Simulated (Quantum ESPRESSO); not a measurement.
# BP(110), H on both faces: a series in the number of layers, part 3 of 12

What law, if any, do the results for BP(110), H on both faces follow against the number of layers?

Quantum ESPRESSO 7.5; plane-wave DFT, PBE, GBRV ultrasoft pseudopotentials.

So far. Step 2 (Variable-cell relaxation of the reference):  The last row is no step: it is a fresh SCF in the final cell with a new plane-wave basis, +0 meV from the row before.

## 4. Relaxation with pw.x, 3 layers

What the set-up leaves free in this member is relaxed.

System of this step: BP(110), H on both faces, 3 layers. The cell holds 10 atoms: 4 H, 3 B and 3 P. Cell: a = 4.545 Å, b = 3.215 Å, c = 21.538 Å, α = 90.0°, β = 90.0°, γ = 90.0°. It derives from BP. Vacuum lies along c.

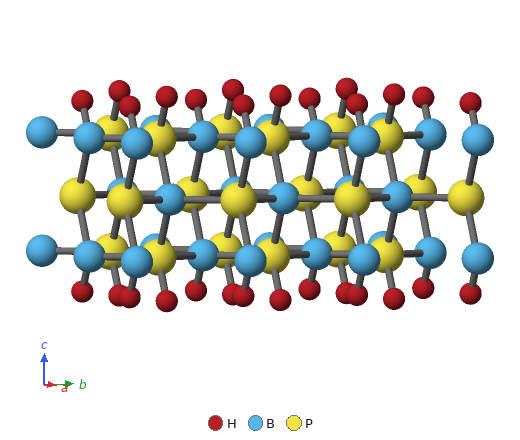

The cell of this step (hydrogen red, boron blue, phosphorus yellow). 2×3×1 cells are drawn. Some periodic images of atoms are drawn too.

The input, m0.relax.in:

```
&control
  prefix = 'm0.relax'
  outdir = './out'
  pseudo_dir = './pseudo'
  nstep = 80
  forc_conv_thr = 0.0006
  calculation = 'relax'
/
&system
  ibrav = 0
  nat = 10
  ntyp = 3
  ecutwfc = 40
  ecutrho = 200
  occupations = 'smearing'
  smearing = 'fd'
  degauss = 0.002
/
&electrons
  conv_thr = 1e-08
  mixing_beta = 0.4
  electron_maxstep = 120
  mixing_mode = 'plain'
/
&ions
/
ATOMIC_SPECIES
  H   1.0080  h_pbe_v1.4.uspp.F.UPF
  B   10.8100  b_pbe_v1.4.uspp.F.UPF
  P   30.9738  p_pbe_v1.5.uspp.F.UPF
CELL_PARAMETERS angstrom
  4.54541306200000 0.00000000000000 0.00000000000000
  0.00000000000000 3.21512276000000 0.00000000000000
  0.00000000000000 0.00000000000000 21.53769084318572
ATOMIC_POSITIONS crystal
  H   0.431452941700 0.500000000000 0.371186360416
  H   0.847731797100 0.000000000000 0.379899691748
  B   0.000000000000 0.000000000000 0.425360550873
  P   0.250000000000 0.500000000000 0.425360550873
  B   0.500000000000 0.500000000000 0.500000000000
  P   0.750000000000 0.000000000000 0.500000000000
  B   0.000000000000 0.000000000000 0.574639449127
  P   0.250000000000 0.500000000000 0.574639449127
  H   0.847731797100 0.000000000000 0.620100308252
  H   0.431452941700 0.500000000000 0.628813639584
K_POINTS automatic
  4 6 1 0 0 0
```

The run is started by

```
OMP_NUM_THREADS=1 mpirun -n 4 pw.x -nk 2 -in m0.relax.in > m0.relax.out
```

The program printed:

```text
[banner, memory and clock lines left out]
Program PWSCF v.7.5 starts

          URL

     Message from routine setup:
     using ibrav=0 with symmetry is DISCOURAGED, use correct ibrav instead

     bravais-lattice index     =            0
     lattice parameter (alat)  =       8.5896  a.u.
     unit-cell volume          =    2124.0594 (a.u.)^3
     number of atoms/cell      =           10
     number of atomic types    =            3
     number of electrons       =        28.00
     number of Kohn-Sham states=           18
     kinetic-energy cutoff     =      40.0000  Ry
     charge density cutoff     =     200.0000  Ry
     scf convergence threshold =      1.0E-08
     mixing beta               =       0.4000
     number of iterations used =            8  plain     mixing
     energy convergence thresh.=      1.0E-04
     force convergence thresh. =      6.0E-04
     Exchange-correlation=  SLA  PW   PBX  PBC
                           (   1   4   3   4   0   0   0)
     nstep                     =           80

     celldm(1)=   8.589586  celldm(2)=   0.000000  celldm(3)=   0.000000
     celldm(4)=   0.000000  celldm(5)=   0.000000  celldm(6)=   0.000000

     crystal axes: (cart. coord. in units of alat)
               a(1) = (   1.000000   0.000000   0.000000 )
               a(2) = (   0.000000   0.707333   0.000000 )
               a(3) = (   0.000000   0.000000   4.738335 )

     reciprocal axes: (cart. coord. in units 2 pi/alat)
               b(1) = (  1.000000  0.000000  0.000000 )
               b(2) = (  0.000000  1.413760  0.000000 )
               b(3) = (  0.000000  0.000000  0.211045 )

     PseudoPot. # 1 for H  read from file:
     ./pseudo/h_pbe_v1.4.uspp.F.UPF
     Pseudo is Ultrasoft, Zval =  1.0
     Generated by new atomic code, or converted to UPF format
     Using radial grid of  615 points,  2 beta functions with:
                l(1) =   0
                l(2) =   0
     Q(r) pseudized with  8 coefficients,  rinner =    0.700

     PseudoPot. # 2 for B  read from file:
     ./pseudo/b_pbe_v1.4.uspp.F.UPF
     Pseudo is Ultrasoft + core correction, Zval =  3.0
     Generated by new atomic code, or converted to UPF format
     Using radial grid of  781 points,  4 beta functions with:
                l(1) =   0
                l(2) =   0
                l(3) =   1
                l(4) =   1
     Q(r) pseudized with  8 coefficients,  rinner =    1.100   1.100   1.100

     PseudoPot. # 3 for P  read from file:
     ./pseudo/p_pbe_v1.5.uspp.F.UPF
     Pseudo is Ultrasoft + core correction, Zval =  5.0
     Generated by new atomic code, or converted to UPF format
     Using radial grid of  903 points,  6 beta functions with:
                l(1) =   0
                l(2) =   0
                l(3) =   1
                l(4) =   1
                l(5) =   2
                l(6) =   2
     Q(r) pseudized with  8 coefficients,  rinner =    1.300   1.300   1.300
                                                       1.300   1.300

     atomic species   valence    mass     pseudopotential
     H                 1.00     1.00800     H ( 1.00)
     B                 3.00    10.81000     B ( 1.00)
     P                 5.00    30.97380     P ( 1.00)

      4 Sym. Ops. (no inversion) found

   Cartesian axes

     site n.     atom                  positions (alat units)
         1        H      tau(   1) = (   0.4314529   0.3536667   1.7588054  )
         2        H      tau(   2) = (   0.8477318   0.0000000   1.8000921  )
         3        B      tau(   3) = (   0.0000000   0.0000000   2.0155009  )
         4        P      tau(   4) = (   0.2500000   0.3536667   2.0155009  )
         5        B      tau(   5) = (   0.5000000   0.3536667   2.3691676  )
         6        P      tau(   6) = (   0.7500000   0.0000000   2.3691676  )
         7        B      tau(   7) = (   0.0000000   0.0000000   2.7228343  )
         8        P      tau(   8) = (   0.2500000   0.3536667   2.7228343  )
         9        H      tau(   9) = (   0.8477318   0.0000000   2.9382431  )
        10        H      tau(  10) = (   0.4314529   0.3536667   2.9795298  )

     number of k points=    12  Fermi-Dirac smearing, width (Ry)=  0.0020
                       cart. coord. in units 2pi/alat
        k(    1) = (   0.0000000   0.0000000   0.0000000), wk =   0.0833333
        k(    2) = (   0.0000000   0.2356267   0.0000000), wk =   0.1666667
        k(    3) = (   0.0000000   0.4712534   0.0000000), wk =   0.1666667
        k(    4) = (   0.0000000  -0.7068802   0.0000000), wk =   0.0833333
        k(    5) = (   0.2500000   0.0000000   0.0000000), wk =   0.1666667
        k(    6) = (   0.2500000   0.2356267   0.0000000), wk =   0.3333333
        k(    7) = (   0.2500000   0.4712534   0.0000000), wk =   0.3333333
        k(    8) = (   0.2500000  -0.7068802   0.0000000), wk =   0.1666667
        k(    9) = (  -0.5000000   0.0000000   0.0000000), wk =   0.0833333
        k(   10) = (  -0.5000000   0.2356267   0.0000000), wk =   0.1666667
        k(   11) = (  -0.5000000   0.4712534   0.0000000), wk =   0.1666667
        k(   12) = (  -0.5000000  -0.7068802   0.0000000), wk =   0.0833333

     Dense  grid:   101499 G-vectors     FFT dimensions: (  40,  27, 192)

     Smooth grid:    72613 G-vectors     FFT dimensions: (  36,  25, 180)

     Initial potential from superposition of free atoms

     starting charge      27.9986, renormalised to      28.0000

     negative rho (up, down):  1.454E-04 0.000E+00
     Starting wfcs are   28 randomized atomic wfcs

     per-process dynamical memory:    49.5 Mb

     Self-consistent Calculation

     iteration #  1     ecut=    40.00 Ry     beta= 0.40
     Davidson diagonalization with overlap
     ethr =  1.00E-02,  avg # of iterations =  3.2

     negative rho (up, down):  2.067E-04 0.000E+00

     total energy              =     -70.54306642 Ry
     estimated scf accuracy    <       0.78479745 Ry

     iteration #  2     ecut=    40.00 Ry     beta= 0.40
     Davidson diagonalization with overlap
     ethr =  2.80E-03,  avg # of iterations =  2.0

     negative rho (up, down):  2.704E-04 0.000E+00

     total energy              =     -70.57027384 Ry
     estimated scf accuracy    <       0.11551051 Ry

     iteration #  3     ecut=    40.00 Ry     beta= 0.40
     Davidson diagonalization with overlap
     ethr =  4.13E-04,  avg # of iterations =  4.8

     negative rho (up, down):  3.442E-04 0.000E+00

     total energy              =     -70.58254883 Ry
     estimated scf accuracy    <       0.01539348 Ry

     iteration #  4     ecut=    40.00 Ry     beta= 0.40
[...]
ethr =  1.84E-10,  avg # of iterations =  1.6

     negative rho (up, down):  4.248E-04 0.000E+00

     total energy              =     -70.59063160 Ry
     estimated scf accuracy    <          6.2E-09 Ry

     iteration #  5     ecut=    40.00 Ry     beta= 0.40
     Davidson diagonalization with overlap
     ethr =  2.21E-11,  avg # of iterations =  4.9

     negative rho (up, down):  4.248E-04 0.000E+00

     total energy              =     -70.59063160 Ry
     estimated scf accuracy    <          6.3E-10 Ry

     iteration #  6     ecut=    40.00 Ry     beta= 0.40
     Davidson diagonalization with overlap
     ethr =  2.26E-12,  avg # of iterations =  3.5

     negative rho (up, down):  4.248E-04 0.000E+00

     total energy              =     -70.59063160 Ry
     estimated scf accuracy    <          1.4E-10 Ry

     iteration #  7     ecut=    40.00 Ry     beta= 0.40
     Davidson diagonalization with overlap
     ethr =  4.93E-13,  avg # of iterations =  4.5

     negative rho (up, down):  4.248E-04 0.000E+00

     End of self-consistent calculation

          k = 0.0000 0.0000 0.0000 (  9057 PWs)   bands (ev):

   -15.8009 -13.9450 -11.9724  -9.3033  -7.9639  -7.8663  -6.4459  -5.5458
    -5.4934  -4.5443  -2.9785  -2.7497  -2.5854  -1.5016   0.9723   1.5759
     2.2123   2.7189

          k = 0.0000 0.2356 0.0000 (  9094 PWs)   bands (ev):

   -15.4771 -13.6505 -11.7864  -9.2251  -7.9954  -7.6421  -6.2161  -5.9090
    -5.5403  -5.3808  -4.2875  -3.1006  -2.9873  -2.6919   1.4657   2.2188
     2.5263   2.9685

          k = 0.0000 0.4713 0.0000 (  9106 PWs)   bands (ev):

   -14.5374 -12.8508 -11.7811  -9.2255  -8.6751  -7.2424  -6.6642  -6.1513
    -5.9041  -5.2069  -4.8547  -4.7399  -4.2343  -3.1664   1.2932   1.6461
     2.9418   3.0422

          k = 0.0000-0.7069 0.0000 (  9080 PWs)   bands (ev):

   -13.3404 -12.8174 -12.1810  -9.5491  -8.4564  -8.0826  -6.3087  -5.8315
    -5.8265  -5.6229  -5.2248  -4.8561  -4.3700  -3.8569   1.3956   1.4451
     1.6961   2.5907

          k = 0.2500 0.0000 0.0000 (  9045 PWs)   bands (ev):

   -15.4594 -13.7953 -12.9169  -9.2247  -8.9435  -7.0599  -6.2581  -5.6641
    -4.4516  -4.2353  -3.0431  -2.9202  -2.5110  -2.1793   1.0899   2.0992
     2.7929   2.8283

          k = 0.2500 0.2356 0.0000 (  9048 PWs)   bands (ev):

   -15.1418 -13.5058 -12.6708  -9.0364  -8.7944  -7.1867  -6.1204  -6.0346
    -4.9238  -4.8545  -4.0519  -3.9689  -3.1140  -2.5883   1.9243   2.8382
     3.0718   3.2642

          k = 0.2500 0.4713 0.0000 (  9078 PWs)   bands (ev):

   -14.2329 -12.7279 -12.2156  -9.1522  -8.8171  -7.7771  -7.0781  -6.2170
    -5.7466  -5.4967  -4.7015  -4.3833  -3.6174  -3.4627   1.9718   2.1743
     2.8809   3.3381

          k = 0.2500-0.7069 0.0000 (  9100 PWs)   bands (ev):

   -13.1797 -12.6052 -12.0963  -9.3918  -8.8968  -8.8500  -7.1860  -6.1585
    -6.0237  -5.4492  -4.5816  -4.5038  -4.1334  -3.8013   1.6032   2.2410
     2.6201   2.9937

          k =-0.5000 0.0000 0.0000 (  9042 PWs)   bands (ev):

   -14.6915 -14.1387 -13.6201  -9.6403  -8.8070  -7.6351  -5.8617  -4.5161
    -3.9269  -3.4537  -3.4496  -3.2685  -2.8593  -2.6563   1.4083   2.1384
     2.8322   3.4768

          k =-0.5000 0.2356 0.0000 (  9050 PWs)   bands (ev):

   -14.3983 -13.8365 -13.3375  -9.4185  -8.5943  -7.5620  -5.6939  -5.5996
    -5.3122  -4.6328  -4.1196  -3.2366  -3.1319  -3.0500   2.3685   3.2953
     3.5011   3.6002

          k =-0.5000 0.4713 0.0000 (  9094 PWs)   bands (ev):

   -13.6137 -13.0144 -12.5888  -9.0295  -8.6463  -8.2760  -7.5085  -6.3803
    -6.2379  -5.4530  -4.2360  -3.9185  -3.6180  -3.4596   2.5313   3.1211
     3.5989   3.8845

          k =-0.5000-0.7069 0.0000 (  9120 PWs)   bands (ev):

   -12.9881 -12.3288 -12.0054  -9.5649  -9.4360  -9.2027  -7.3159  -6.5047
    -5.9941  -5.9802  -4.5438  -4.1458  -3.7507  -3.7340   2.8894   3.0751
     3.3963   3.5729

     the Fermi energy is    -0.9008 ev

!    total energy              =     -70.59063160 Ry
     estimated scf accuracy    <          1.9E-11 Ry
     smearing contrib. (-TS)   =      -0.00000000 Ry
     internal energy E=F+TS    =     -70.59063160 Ry

     The total energy is F=E-TS. E is the sum of the following terms:
     one-electron contribution =    -683.89941672 Ry
     hartree contribution      =     347.60966358 Ry
     xc contribution           =     -29.73088939 Ry
     ewald contribution        =     295.43001093 Ry

     convergence has been achieved in   7 iterations

     negative rho (up, down):  4.248E-04 0.000E+00

     Forces acting on atoms (cartesian axes, Ry/au):

     atom    1 type  1   force =     0.00022832    0.00000000   -0.00028078
     atom    2 type  1   force =     0.00000161    0.00000000   -0.00062212
     atom    3 type  2   force =    -0.00031554    0.00000000    0.00000601
     atom    4 type  3   force =     0.00009333    0.00000000    0.00018428
     atom    5 type  2   force =     0.00031994    0.00000000    0.00000000
     atom    6 type  3   force =    -0.00033535    0.00000000    0.00000000
     atom    7 type  2   force =    -0.00031554    0.00000000   -0.00000601
     atom    8 type  3   force =     0.00009333   -0.00000000   -0.00018428
     atom    9 type  1   force =     0.00000161    0.00000000    0.00062212
     atom   10 type  1   force =     0.00022832    0.00000000    0.00028078

     Total force =     0.001239     Total SCF correction =     0.000007
     Energy error            =      2.8E-06 Ry
     Gradient error          =      6.2E-04 Ry/Bohr

     number of scf cycles    =  13
     number of bfgs steps    =  12

     energy             old  =     -70.5906287846 Ry
     energy             new  =     -70.5906316006 Ry

     CASE: energy            _new < energy            _old

     new trust radius        =       0.0032461024 bohr
     new conv_thr            =            1.0E-10 Ry

ATOMIC_POSITIONS (crystal)
H                0.4256491782        0.5000000000        0.3742799537
H                0.8541513799       -0.0000000000        0.3785496451
B                0.0020249601        0.0000000000        0.4252742861
P                0.2430961232        0.5000000000        0.4278872107
B                0.5052251080        0.5000000000        0.5000000000
P                0.7533010866        0.0000000000        0.5000000000
B                0.0020249601       -0.0000000000        0.5747257139
P                0.2430961232        0.5000000000        0.5721127893
H                0.8541513799        0.0000000000        0.6214503549
H                0.4256491782        0.5000000000        0.6257200463

     XML data file
     NEW-OLD atomic charge density approx. for the potential

     negative rho (up, down):  4.241E-04 0.000E+00

     per-process dynamical memory:    82.2 Mb

     Self-consistent Calculation

     iteration #  1     ecut=    40.00 Ry     beta= 0.40
     Davidson diagonalization with overlap
     ethr =  1.00E-06,  avg # of iterations =  2.0

     Threshold (ethr) on eigenvalues was too large:
     Diagonalizing with lowered threshold

     Davidson diagonalization with overlap
     ethr =  4.55E-09,  avg # of iterations =  4.0

     negative rho (up, down):  4.241E-04 0.000E+00

     total energy              =     -70.59063408 Ry
     estimated scf accuracy    <       0.00000226 Ry

     iteration #  2     ecut=    40.00 Ry     beta= 0.40
     Davidson diagonalization with overlap
     ethr =  8.07E-09,  avg # of iterations =  2.0

     negative rho (up, down):  4.242E-04 0.000E+00

     total energy              =     -70.59063437 Ry
     estimated scf accuracy    <       0.00000029 Ry

     iteration #  3     ecut=    40.00 Ry     beta= 0.40
     Davidson diagonalization with overlap
     ethr =  1.03E-09,  avg # of iterations =  1.8

     negative rho (up, down):  4.242E-04 0.000E+00

     total energy              =     -70.59063439 Ry
     estimated scf accuracy    <       0.00000007 Ry

     iteration #  4     ecut=    40.00 Ry     beta= 0.40
     Davidson diagonalization with overlap
     ethr =  2.56E-10,
```

The job ended after 2 min (4 MPI ranks of Arm Neoverse V2, shared host; peak memory 0.68 GiB).

The steps of the relaxation:

| step | energy less that of the first step (eV) | largest force (eV/Å) |
| --- | --- | --- |
| 1 | 0.0000 | 0.9208 |
| 2 | -0.0387 | 0.4380 |
| 3 | -0.0612 | 0.4057 |
| 4 | -0.0749 | 0.2266 |
| 5 | -0.0799 | 0.1299 |
| 6 | -0.0818 | 0.1010 |
| 7 | -0.0834 | 0.1019 |
| 8 | -0.0848 | 0.1129 |
| 9 | -0.0859 | 0.0724 |
| 10 | -0.0863 | 0.0277 |
| 11 | -0.0864 | 0.0164 |
| 12 | -0.0864 | 0.0178 |
| 13 | -0.0864 | 0.0160 |
| 14 | -0.0865 | 0.0146 |

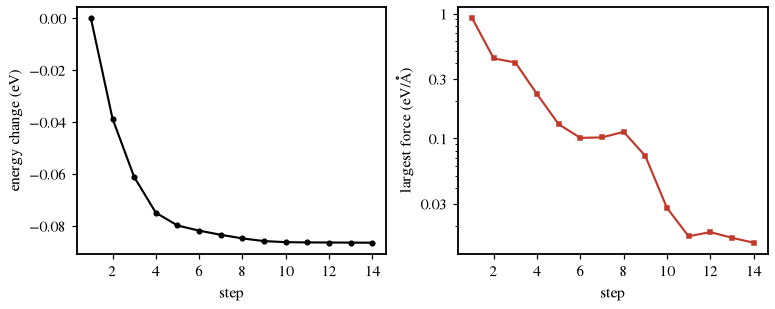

Energy and largest force along the relaxation.

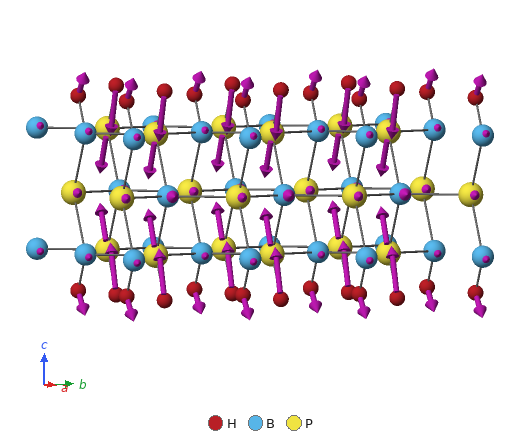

Displacements in the relaxation, exaggerated; the longest in the cell stands for 0.07 Å. 2×3×1 cells are drawn. Some periodic images of atoms are drawn too.

The atoms that moved most (Å):

| atom | dx | dy | dz | length |
| --- | --- | --- | --- | --- |
| H1 | -0.026 | 0.000 | 0.067 | 0.072 |
| H10 | -0.026 | 0.000 | -0.067 | 0.072 |
| P8 | -0.031 | 0.000 | -0.054 | 0.063 |
| P4 | -0.031 | 0.000 | 0.054 | 0.063 |
| H9 | 0.029 | 0.000 | 0.029 | 0.041 |
| H2 | 0.029 | 0.000 | -0.029 | 0.041 |
| B5 | 0.024 | 0.000 | 0.000 | 0.024 |
| P6 | 0.015 | 0.000 | 0.000 | 0.015 |

Final coordinates:

```cif
data_structure
_symmetry_space_group_name_H-M 'P 1'
_symmetry_Int_Tables_number 1
_cell_length_a 4.5454
_cell_length_b 3.2151
_cell_length_c 21.5377
_cell_angle_alpha 90.000
_cell_angle_beta 90.000
_cell_angle_gamma 90.000
_cell_volume 314.75
loop_
_atom_site_label
_atom_site_type_symbol
_atom_site_fract_x
_atom_site_fract_y
_atom_site_fract_z
_atom_site_occupancy
H1 H 0.42565 0.50000 0.37428 1
H2 H 0.85415 0.00000 0.37855 1
B3 B 0.00202 0.00000 0.42527 1
P4 P 0.24310 0.50000 0.42789 1
B5 B 0.50523 0.50000 0.50000 1
P6 P 0.75330 0.00000 0.50000 1
B7 B 0.00202 0.00000 0.57473 1
P8 P 0.24310 0.50000 0.57211 1
H9 H 0.85415 0.00000 0.62145 1
H10 H 0.42565 0.50000 0.62572 1
```

The relaxation lowers the energy by 9 meV an atom.

Numbers from this step:

| Property | Result |
| --- | --- |
| free energy | -960.4345 eV |
| Fermi energy | -0.9006 eV |

[end of part 3 of 12]

[Logs are printed without paths, hosts, clocks, repeated set-up lines and the standing remarks that a program may print on its own settings, such as how far it seeks lower states.]

[Hosts, paths, dates, database ids (printed as entryN), source tags and the programs' standing remarks are cut or masked in the printed files.]

[Maps of the electrostatic potential energy from the unnamed code leave out the sawtooth potential of an applied field or a dipole correction, so their vacuum need not be flat; planar profiles and work functions include it.]
